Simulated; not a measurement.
# A workflow on Cl2F2Ti (SMILES [F][Ti]([F])([Cl])[Cl])

Aim: a series of 8 runs (B97/cc-pVDZ, UB97/cc-pVDZ) of Cl2F2Ti. 

The calculation is run with an electronic-structure code.

### Step 1. Starting point

Cl2F2Ti: 5 atoms, total charge 0, spin state singlet. SMILES: `[F][Ti]([F])([Cl])[Cl]`. Geometry: relaxed at PBE0-D4/def2-TZVP.

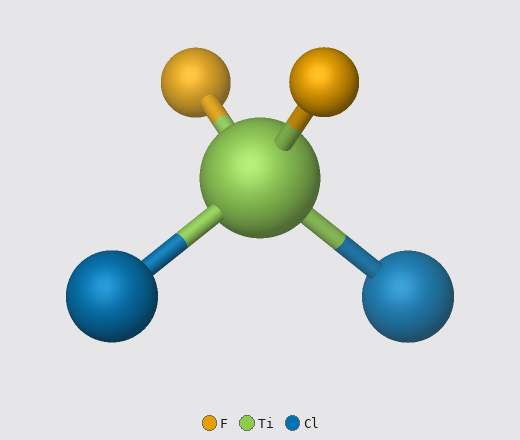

The structure, seen from a chosen angle (fluorine amber, titanium green, chlorine blue).

### Step 2. A single-point energy at B97/cc-pVDZ (run 1)

in.yaml reads:

```yaml
crystal:
  periodic: [false, false, false]
  atoms:
    - {symbol: F, position_ang: [-0.136700, -0.246700, 1.769300]}
    - {symbol: Ti, position_ang: [0.055200, -0.056400, 0.057100]}
    - {symbol: F, position_ang: [1.386100, -1.030000, -0.477000]}
    - {symbol: Cl, position_ang: [-1.758200, -0.694200, -0.949800]}
    - {symbol: Cl, position_ang: [0.453600, 2.027300, -0.399500]}
basis:
  gaussian: {orbitals: cc-pVDZ}
total_charge: 0
hamiltonian: {xc: {name: B97}}
output: {orbitals: {seedname: orbitals}}
```

The run is started by

```sh
dft run in.yaml --threads 1 --pin off --max-ram 2610MiB --events-out events.jsonl --progress --plain --runs-dir runs
```

Standard output:

```text
Warning: RAYON_NUM_THREADS=1 ignored (pool sized by the plan → 1); use --threads N
Functional definition: B97
  name "B97"
  parameter cx = 0.1943
  parameter cx0 = 0.8094
  parameter cx1 = 0.5073
  parameter cx2 = 0.7481
  parameter css0 = 0.1737
  parameter css1 = 2.3487
  parameter css2 = -2.4868
  parameter cos0 = 0.9454
  parameter cos1 = 0.7471
  parameter cos2 = -4.5961
  exchange = spin_sum(e_x_unif_s*poly(b97_u_x, cx0, cx1, cx2)) + cx*exact_x
  correlation = spin_sum(e_c_pw_same_spin*poly(b97_u_same, css0, css1, css2))
      + integral(e_c_pw_opposite_spin*poly(b97_u_opposite, cos0, cos1, cos2))
1107 factors; integrals over basis functions are off by at most 4.9e-4 eV
mean field evaluation 1: about -53591.8266 eV, gradient 4.6e1 eV
mean field evaluation 2: about -53515.5331 eV, gradient 2.5e2 eV
mean field evaluation 4: about -53594.7131 eV, gradient 1.7e1 eV
mean field evaluation 8: about -53595.4181 eV, gradient 7.3e-1 eV
mean field evaluation 16: about -53595.4192 eV, gradient 1.5e-4 eV
mean field -53595.41922845 eV, -1969.5953283655 hartree, gradient 3.3e-5 eV, S^2 0.000000; 0 other end points of the search recorded, 0 dependent functions left out
reference -53595.41927935 eV, -1969.5953302360 hartree; 37, 37 occupied and 70, 70 virtual orbitals, 1107 factors
Total energy: -53595.41927935 eV, -1969.5953302360 hartree
```

Wall time 9.9 s (1 thread of Intel Xeon Platinum 8488C (Sapphire Rapids), shared host); peak memory 0.34 GiB.

### Step 3. A single-point energy at UB97/cc-pVDZ (fill excite 0 0, maximum overlap yes) (run 2)

job.yaml reads:

```yaml
crystal:
  periodic: [false, false, false]
  atoms:
    - {symbol: F, position_ang: [-0.136700, -0.246700, 1.769300]}
    - {symbol: Ti, position_ang: [0.055200, -0.056400, 0.057100]}
    - {symbol: F, position_ang: [1.386100, -1.030000, -0.477000]}
    - {symbol: Cl, position_ang: [-1.758200, -0.694200, -0.949800]}
    - {symbol: Cl, position_ang: [0.453600, 2.027300, -0.399500]}
basis:
  gaussian: {orbitals: cc-pVDZ, initial_orbitals: start.molden, maximum_overlap: true}
output: {orbitals: {seedname: orbitals}}
hamiltonian: {xc: {name: B97}}
magnetization: {spin_polarized: true}
```

The run is started by

```sh
dft run job.yaml --threads 1 --pin off --max-ram 2610MiB --events-out events.jsonl --progress --plain --runs-dir runs
```

Standard output, shortened:

```text
Warning: RAYON_NUM_THREADS=1 ignored (pool sized by the plan → 1); use --threads N
[... 2 set-up lines as earlier in the session ...]
[...]
      + integral(e_c_pw_opposite_spin*poly(b97_u_opposite, cos0, cos1, cos2))
[...]
1107 factors; integrals over basis functions are off by at most 4.9e-4 eV
[...]
mean field -53591.07206812 eV, -1969.4355731700 hartree, gradient 2.2e-6 eV, S^2 1.005241; 0 other end points of the search recorded, 0 dependent functions left out
reference -53591.07211852 eV, -1969.4355750224 hartree; 37, 37 occupied and 70, 70 virtual orbitals, 1107 factors
Total energy: -53591.07211852 eV, -1969.4355750224 hartree
Checks for a lower state left out: stability, starts, cluster_reference, orbital_swaps, neighbouring_geometries, increment
```

It took 98 s on 1 thread of Intel Xeon Platinum 8488C (Sapphire Rapids), shared host; peak memory 0.47 GiB.

Runs 3 to 7 aren't shown in full; the table further down has their settings and results.

### Step 4. The doublet cation: a single-point energy at UB97/cc-pVDZ (run 8)

in.yaml: that of step 2 with these lines changed.

```diff
@@ -10,4 +10,4 @@
   gaussian: {orbitals: cc-pVDZ}
-total_charge: 0
+total_charge: 1
+magnetization: {spin_polarized: true, initial_magnetization: 1}
 hamiltonian: {xc: {name: B97}}
-output: {orbitals: {seedname: orbitals}}
```

The run is started by

```sh
dft run in.yaml --threads 1 --pin off --max-ram 2610MiB --events-out events.jsonl --progress --plain --runs-dir runs
```

Standard output, shortened:

```text
Warning: RAYON_NUM_THREADS=1 ignored (pool sized by the plan → 1); use --threads N
[... 2 set-up lines as earlier in the session ...]
[...]
      + integral(e_c_pw_opposite_spin*poly(b97_u_opposite, cos0, cos1, cos2))
1107 factors; integrals over basis functions are off by at most 4.9e-4 eV
[...]
mean field -53583.46047193 eV, -1969.1558521693 hartree, gradient 5.5e-6 eV, S^2 0.767324; 8 other end points of the search recorded, 0 dependent functions left out
reference -53583.46053174 eV, -1969.1558543672 hartree; 37, 36 occupied and 70, 71 virtual orbitals, 1107 factors
Total energy: -53583.46053174 eV, -1969.1558543672 hartree
```

Run time: 44 s. Hardware: 1 thread of Intel Xeon Platinum 8488C (Sapphire Rapids), shared host; peak memory 0.57 GiB.

### Step 5. Overview of the runs

```
run                                                level  maximum overlap        fill       partner   energy (Eh)  wall time
  1                                          B97/cc-pVDZ                –           –          base  -1969.595330      9.9 s
  2  UB97/cc-pVDZ (fill excite 0 0, maximum overlap yes)              yes  excite 0 0       excited  -1969.435575       98 s
  3                                         UB97/cc-pVDZ                –           –       triplet  -1969.439864       62 s
  4  UB97/cc-pVDZ (fill excite 0 1, maximum overlap yes)              yes  excite 0 1       excited  -1969.428275    1.9 min
  5      UB97/cc-pVDZ (fill hole 4, maximum overlap yes)              yes      hole 4     core hole  -1944.049369      3 min
  6      UB97/cc-pVDZ (fill hole 2, maximum overlap yes)              yes      hole 2     core hole  -1865.462078    2.7 min
  7     UB97/cc-pVDZ (fill hole 34, maximum overlap yes)              yes     hole 34  valence hole  -1969.141970       13 s
  8                                         UB97/cc-pVDZ                –           –        cation  -1969.155854       44 s
```

### Step 6. Outcome

```
                                          quantity           value
               doublet cation, run 8: total energy  -1969.15585 Eh
                       doublet cation, run 8: ⟨S²⟩           0.767
vertical ionisation energy (to the doublet cation)       11.959 eV
  vertical energy of the triplet above the singlet        4.230 eV
```

The vertical ionisation energy comes to 11.96 eV (276 kcal/mol). The negative HOMO energy of the first species, 9.53 eV, lies 2.43 eV below that difference. At this shape the triplet lies 4.23 eV (98 kcal/mol) above the singlet. Spin contamination: run 2 ⟨S²⟩ = 1.01, run 4 ⟨S²⟩ = 1.01. All runs together took 11 min, the longest 3 min.
